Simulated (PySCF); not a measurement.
**Atomic calculation for Co**

Co, configuration 1s2 2s2 2p6 3s2 3p6 3d7 4s2, multiplicity 4. Computed at this level: unrestricted PBE0, x2c-QZVPPall, spin-free X2C-1e, Gaussian nucleus (PySCF).

### Results in brief

- outcome: converged
- total energy: −1393.0485 hartree
- ⟨S²⟩: 3.756
- ⟨L²⟩: 12.01
- SCF iterations: 7
- hardware: 1 CPU thread, shared host
- CPU time: 3.9 s (integrals apart)

### Input
```python
from pyscf import gto, scf, dft, mp, cc
import basis_set_exchange as bse
mol = gto.M(atom="Co 0 0 0", charge=0, spin=3, symmetry="D2h",
            basis=gto.basis.parse(bse.get_basis("x2c-QZVPPall", elements=["Co"], fmt="nwchem")),
            nucmod="G")
mf = dft.UKS(mol, xc="PBE0").sfx2c1e()
mf.irrep_nelec = {'Ag': (6, 5), 'B1g': (1, 1), 'B2g': (1, 0), 'B3g': (1, 0), 'B1u': (2, 2), 'B2u': (2, 2), 'B3u': (2, 2)}
mf.kernel()
```

The script is an equivalent of what the driver set up; the driver started from orbitals of its own, so the log can be shorter than this script's would be, and it computed the properties (radii, ⟨L²⟩, response) afterwards. It held the occupations shell by shell, which the script's counts by irreducible representation don't always enforce.

### Log (extracts)
```
damping factor = 0
level_shift factor = 0
DIIS = <class 'pyscf.scf.diis.CDIIS'>
diis_start_cycle = 1
diis_space = 10
diis_damp = 0
SCF conv_tol = 1e-09
SCF conv_tol_grad = None
number electrons alpha = 15  beta = 12
XC functionals = PBE0
    C. Adamo and V. Barone.,  J. Chem. Phys. 110, 6158 (1999)
    M. Ernzerhof and G. E. Scuseria.,  J. Chem. Phys. 110, 5029 (1999)
cycle= 1 E= -1393.04676228848  delta_E= -0.0155  |g|= 0.0949  |ddm|= 0.197
cycle= 2 E= -1393.04469680713  delta_E= 0.00207  |g|= 0.147  |ddm|= 0.123
cycle= 3 E= -1393.04850713809  delta_E= -0.00381  |g|= 0.00186  |ddm|= 0.0548
cycle= 4 E= -1393.04850852584  delta_E= -1.39e-06  |g|= 0.00155  |ddm|= 0.00266
cycle= 5 E= -1393.0485090339  delta_E= -5.08e-07  |g|= 7.9e-05  |ddm|= 0.00121
cycle= 6 E= -1393.04850903666  delta_E= -2.76e-09  |g|= 1.27e-05  |ddm|= 6.15e-05
cycle= 7 E= -1393.0485090367  delta_E= -4.23e-11  |g|= 5.68e-07  |ddm|= 1.6e-05
converged SCF energy = -1393.0485090367  <S^2> = 3.7561033  2S+1 = 4.0030505
```

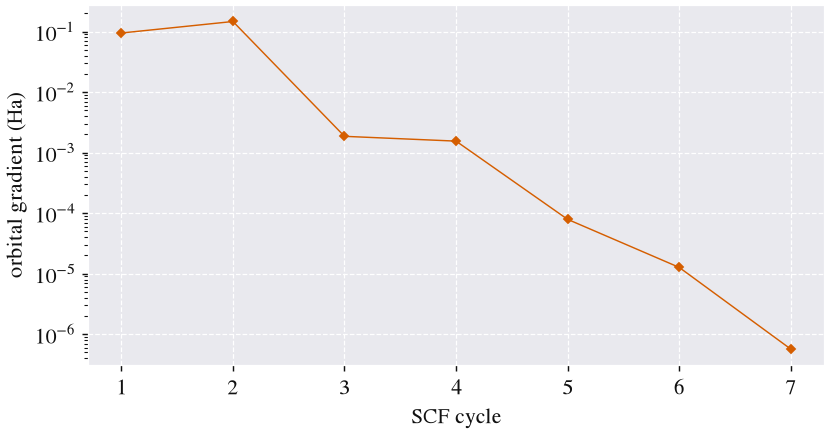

*Convergence: orbital gradient against the SCF cycle.*

The residual falls almost steadily, with no more than small rises or pauses. It goes from 0.095 to 5.7×10⁻⁷ in 7 steps.

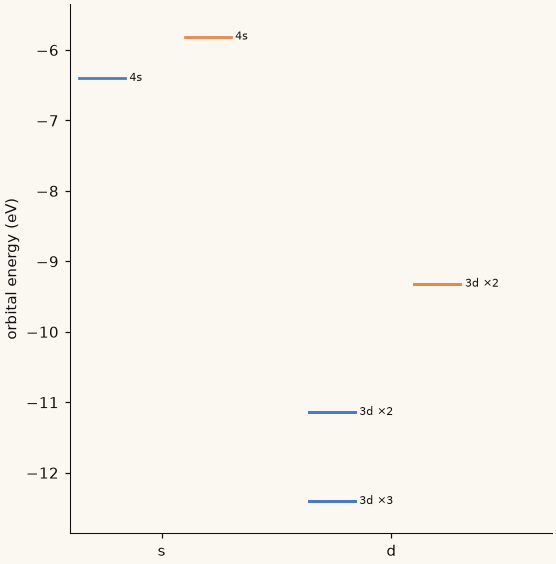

*Orbital energies of the mean field, from the top down to −12.4 eV, by angular momentum, α spin at the left of each column and β at the right; ×n counts the orbitals under one label.*

The highest filled orbital is 4s β at −5.81 eV, the lowest empty one d β at −2.65 eV.
